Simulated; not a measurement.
# Band structure of ZnCl₂

A single layer of ZnCl₂ with a hexagonal cell, 2.7 Å from its lowest to its highest nuclei; a = 3.524 Å in the plane. These bands were calculated with the PBEsol functional and spin–orbit coupling (a plane-wave cutoff of 420 eV and 9 × 9 × 1 k-points). Dots are the computed points. Zero is the top of the valence band.

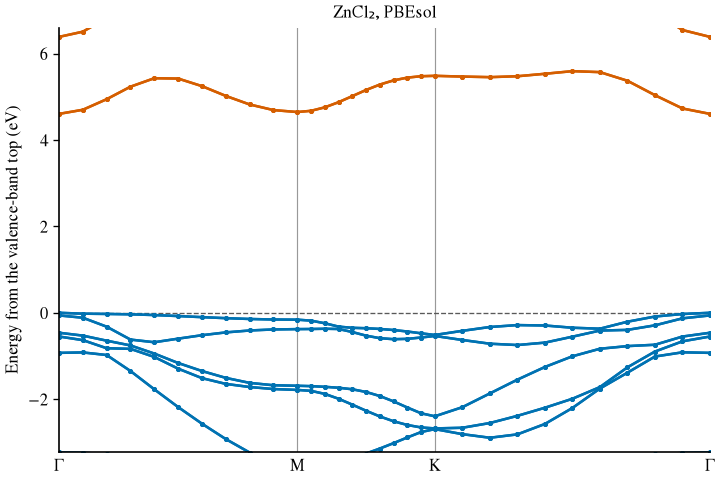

Both band edges lie at Γ on this path. The smallest gap on the path, 4.60 eV, is a vertical one to within 0.01 eV. Gaps from PBEsol tend to fall short of measured ones, often by a third or more.

| point | highest filled (eV) | lowest empty (eV) | difference (eV) |
| --- | --- | --- | --- |
| Γ | 0.00 | 4.60 | 4.60 |
| M | −0.16 | 4.65 | 4.81 |
| K | −0.51 | 5.49 | 6.00 |

Cost of the run (SCF and bands, PBEsol, spin-orbit, ZnCl2, 3 atoms, k-mesh 9×9×1, cutoff 420 eV): 18 s of wall time on 4 threads of Arm Neoverse V2, shared host.
